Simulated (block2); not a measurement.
**DMRG/STO-3G run of ICl (iodine monochloride)**

What is the vertical ionisation energy of ICl (iodine monochloride) at DMRG/STO-3G? 

Program for the calculation: block2 0.5.4.

6 further runs of the same task are left out: 4 that didn't finish, 2 set aside as unsound or not needed.

## (1) The system as given

ICl has 2 atoms, charge 0, and is taken as a singlet. As SMILES, `ClI`. The shape is that of a GFN2-xTB optimisation.

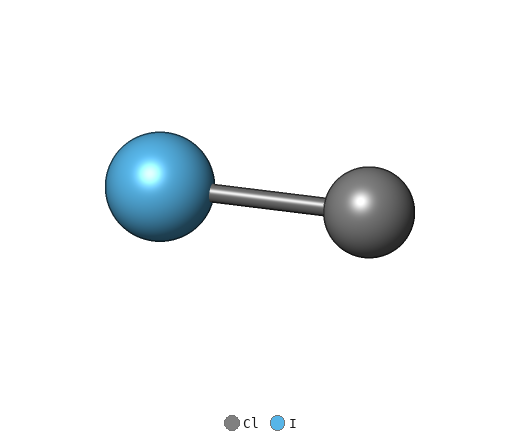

The structure, seen from a chosen angle (chlorine grey, iodine blue).

## (2) The energy at DMRG/STO-3G

block2_dmrg.py reads:

```python
import numpy as np
from pyscf import cc, dft, gto, mcscf, mp, scf
from pyblock2._pyscf.ao2mo import integrals as itg
from pyblock2.driver.core import DMRGDriver, SymmetryTypes

geom = """
Cl     0.000000     0.000000     0.000000
I      0.000000     0.000000     2.306520
"""
mol = gto.M(
    atom=geom,
    basis="sto-3g",
    spin=0,
    verbose=3,
    max_memory=2000,
)
print("basis functions         : %d" % (mol.nao))
mf = scf.RHF(mol)
mf.conv_tol = 1e-10
mf.max_cycle = 200
mf.kernel()
if not mf.converged:
    mf = mf.newton().run(mf.mo_coeff, mf.mo_occ)
print(f"reference energy        : {mf.e_tot:.10f}")
# MP2, CCSD and CCSD(T) with the same frozen core
ref = mf
pt = mp.MP2(ref, frozen=23).run()
mycc = cc.CCSD(ref, frozen=23)
mycc.max_cycle = 150
mycc.kernel()
print("MP2 total energy        : %.10f" % (pt.e_tot))
if mycc.converged:
    print(f"CCSD total energy       : {mycc.e_tot:.10f}")
    print(f"CCSD(T) total energy    : {mycc.e_tot + mycc.ccsd_t():.10f}")
    print(f"T1 diagnostic           : {mycc.get_t1_diagnostic():.4f}")
# a few density functionals on the same geometry and basis
ks = dft.RKS(mol, xc="tpssh").set(conv_tol=1e-9, verbose=3).run()
if ks.converged:
    print(f"E(TPSSh)                : {ks.e_tot:.8f}")
ks = dft.RKS(mol, xc="pbe0").set(conv_tol=1e-9, verbose=3).run()
if ks.converged:
    print("E(PBE0)                 : %.8f" % (ks.e_tot))
ks = dft.RKS(mol, xc="hse06").set(conv_tol=1e-9, verbose=3).run()
if ks.converged:
    print("E(HSE06)                : %.8f" % (ks.e_tot))
ks = dft.RKS(mol, xc="pbe").set(conv_tol=1e-9, verbose=3).run()
if ks.converged:
    print("E(PBE)                  : %.8f" % (ks.e_tot))
ks = dft.RKS(mol, xc="tpss").set(conv_tol=1e-9, verbose=3).run()
if ks.converged:
    print(f"E(TPSS)                 : {ks.e_tot:.8f}")
# natural orbitals of MP2 give a compact matrix product state
occ_no, mo = mcscf.addons.make_natural_orbitals(mp.MP2(mf, frozen=23).run())
mf.mo_coeff = mo
ncas, n_elec, spin, ecore, h1e, g2e, orb_sym = itg.get_rhf_integrals(mf, ncore=23, ncas=13, pg_symm=False, g2e_symm=8)
dmrg = DMRGDriver(scratch="./tmp", symm_type=SymmetryTypes.SU2, stack_mem=1500 << 20, n_threads=1)
dmrg.initialize_system(n_sites=ncas, n_elec=n_elec, spin=spin, orb_sym=orb_sym)
mpo = dmrg.get_qc_mpo(h1e=h1e, g2e=g2e, ecore=ecore, iprint=1)
occs = np.array([1.9] * 12 + [0.1] * 1)
psi = dmrg.get_random_mps(tag="GS", bond_dim=50, nroots=1, occs=occs)
bond_dims = [50] * 4 + [75] * 4 + [100] * 2
noises = [0.0001] * 4 + [0.0001] * 4 + [1e-05] * 2 + [0]
thrds = [1e-08] * 10
e = dmrg.dmrg(mpo, psi, n_sweeps=16, tol=1e-07, bond_dims=bond_dims, noises=noises, thrds=thrds, iprint=1)
ms, dws, es = dmrg.get_dmrg_results()
print("max discarded weight    : %.3e" % (dws[-1]))
print(f"final energy            : {e:.10f}")
# FCI check
ci = mcscf.CASCI(mf, 13, (12, 12))
ci.fix_spin_(ss=0)
ci.fcisolver.conv_tol = 1e-10
ci.fcisolver.max_cycle = 200
ci.kernel()
print(f"E(FCI)                  : {ci.e_tot:.10f}")
```

On the command line:

```console
python block2_dmrg.py
```

The log of the run:

```text
basis functions         : 36
converged SCF energy = -7305.26831856672
reference energy        : -7305.2683185667
E(RMP2) = -7305.2828225949  E_corr = -0.0145040281798204
E(SCS-RMP2) = -7305.28572340053  E_corr = -0.0174048338157845
E(CCSD) = -7305.289435703258  E_corr = -0.02111713654196071
MP2 total energy        : -7305.2828225949
CCSD total energy       : -7305.2894357033
CCSD(T) correction = -5.08132781629875e-19
CCSD(T) total energy    : -7305.2894357033
T1 diagnostic           : 0.0035
converged SCF energy = -7307.83702718361
E(TPSSh)                : -7307.83702718
converged SCF energy = -7307.60669922772
E(PBE0)                 : -7307.60669923
converged SCF energy = -7307.53217298657
E(HSE06)                : -7307.53217299
converged SCF energy = -7307.17995996837
E(PBE)                  : -7307.17995997
converged SCF energy = -7307.71990142438
E(TPSS)                 : -7307.71990142
E(RMP2) = -7305.2828225949  E_corr = -0.0145040281798204
E(SCS-RMP2) = -7305.28572340053  E_corr = -0.0174048338157845
integral symmetrize error =  0.0
integral cutoff error =  0.0
mpo terms =      16081

Build MPO | Nsites =    13 | Nterms =      16081 | Algorithm = FastBIP | Cutoff = 1.00e-20
 Site =     0 /    13 .. Mmpo =    13 DW = 0.00e+00 NNZ =       13 SPT = 0.0000 Tmvc = 0.001 T = 0.003
 Site =     1 /    13 .. Mmpo =    46 DW = 0.00e+00 NNZ =       54 SPT = 0.9097 Tmvc = 0.001 T = 0.003
 Site =     2 /    13 .. Mmpo =    70 DW = 0.00e+00 NNZ =      621 SPT = 0.8071 Tmvc = 0.001 T = 0.004
 Site =     3 /    13 .. Mmpo =   100 DW = 0.00e+00 NNZ =      773 SPT = 0.8896 Tmvc = 0.001 T = 0.004
 Site =     4 /    13 .. Mmpo =   138 DW = 0.00e+00 NNZ =     1143 SPT = 0.9172 Tmvc = 0.001 T = 0.005
 Site =     5 /    13 .. Mmpo =   184 DW = 0.00e+00 NNZ =     1503 SPT = 0.9408 Tmvc = 0.001 T = 0.005
 Site =     6 /    13 .. Mmpo =   184 DW = 0.00e+00 NNZ =     7163 SPT = 0.7884 Tmvc = 0.001 T = 0.009
 Site =     7 /    13 .. Mmpo =   138 DW = 0.00e+00 NNZ =     1497 SPT = 0.9410 Tmvc = 0.001 T = 0.003
 Site =     8 /    13 .. Mmpo =   100 DW = 0.00e+00 NNZ =     1143 SPT = 0.9172 Tmvc = 0.000 T = 0.002
 Site =     9 /    13 .. Mmpo =    70 DW = 0.00e+00 NNZ =      773 SPT = 0.8896 Tmvc = 0.000 T = 0.001
 Site =    10 /    13 .. Mmpo =    48 DW = 0.00e+00 NNZ =      437 SPT = 0.8699 Tmvc = 0.000 T = 0.001
 Site =    11 /    13 .. Mmpo =    14 DW = 0.00e+00 NNZ =      209 SPT = 0.6890 Tmvc = 0.000 T = 0.000
 Site =    12 /    13 .. Mmpo =     1 DW = 0.00e+00 NNZ =       14 SPT = 0.0000 Tmvc = 0.000 T = 0.000
Ttotal =      0.039 Tmvc-total = 0.010 MPO bond dimension =   184 MaxDW = 0.00e+00
NNZ =        15343 SIZE =       134117 SPT = 0.8856

Rank =     0 Ttotal =      0.040 MPO method = FastBipartite bond dimension =     184 NNZ =        15343 SIZE =       134117 SPT = 0.8856

Sweep =    0 | Direction =  forward | Bond dimension =   50 | Noise =  1.00e-04 | Dav threshold =  1.00e-08
Time elapsed =      0.045 | E =   -7305.2860871948 | DW = 2.34915e-22

Sweep =    1 | Direction = backward | Bond dimension =   50 | Noise =  1.00e-04 | Dav threshold =  1.00e-08
Time elapsed =      0.105 | E =   -7305.2894334290 | DE = -3.35e-03 | DW = 6.63502e-21

Sweep =    2 | Direction =  forward | Bond dimension =   50 | Noise =  1.00e-04 | Dav threshold =  1.00e-08
Time elapsed =      0.179 | E =   -7305.2894356983 | DE = -2.27e-06 | DW = 6.04907e-21

Sweep =    3 | Direction = backward | Bond dimension =   50 | Noise =  1.00e-04 | Dav threshold =  1.00e-08
Time elapsed =      0.255 | E =   -7305.2894356983 | DE = 2.84e-14 | DW = 1.22518e-20

Sweep =    4 | Direction =  forward | Bond dimension =   75 | Noise =  1.00e-04 | Dav threshold =  1.00e-08
Time elapsed =      0.331 | E =   -7305.2894356983 | DE = 2.84e-14 | DW = 1.60061e-21

Sweep =    5 | Direction = backward | Bond dimension =   75 | Noise =  1.00e-04 | Dav threshold =  1.00e-08
Time elapsed =      0.409 | E =   -7305.2894356983 | DE = -2.84e-14 | DW = 9.94165e-21

Sweep =    6 | Direction =  forward | Bond dimension =   75 | Noise =  1.00e-04 | Dav threshold =  1.00e-08
Time elapsed =      0.486 | E =   -7305.2894356983 | DE = -2.84e-14 | DW = 2.09650e-21

Sweep =    7 | Direction = backward | Bond dimension =   75 | Noise =  1.00e-04 | Dav threshold =  1.00e-08
Time elapsed =      0.564 | E =   -7305.2894356983 | DE = 0.00e+00 | DW = 1.14473e-21

Sweep =    8 | Direction =  forward | Bond dimension =  100 | Noise =  1.00e-05 | Dav threshold =  1.00e-08
Time elapsed =      0.640 | E =   -7305.2894356983 | DE = 0.00e+00 | DW = 6.47912e-21

Sweep =    9 | Direction = backward | Bond dimension =  100 | Noise =  1.00e-05 | Dav threshold =  1.00e-08
Time elapsed =      0.716 | E =   -7305.2894356983 | DE = 5.68e-14 | DW = 4.52488e-21

Sweep =   10 | Direction =  forward | Bond dimension =  100 | Noise =  0.00e+00 | Dav threshold =  1.00e-08
Time elapsed =      0.783 | E =   -7305.2894356983 | DE = 0.00e+00 | DW = 7.46110e-21

max discarded weight    : 7.461e-21
final energy            : -7305.2894356983
CASCI E = -7305.28943571188  E(CI) = -152.347044570823  S^2 = 0.0000000
E(FCI)                  : -7305.2894357119
```

It took 9 s on 1 thread of Intel Xeon Platinum 8488C (Sapphire Rapids), shared host; peak memory 0.27 GiB.

(Part 1 of 2 ends here.)
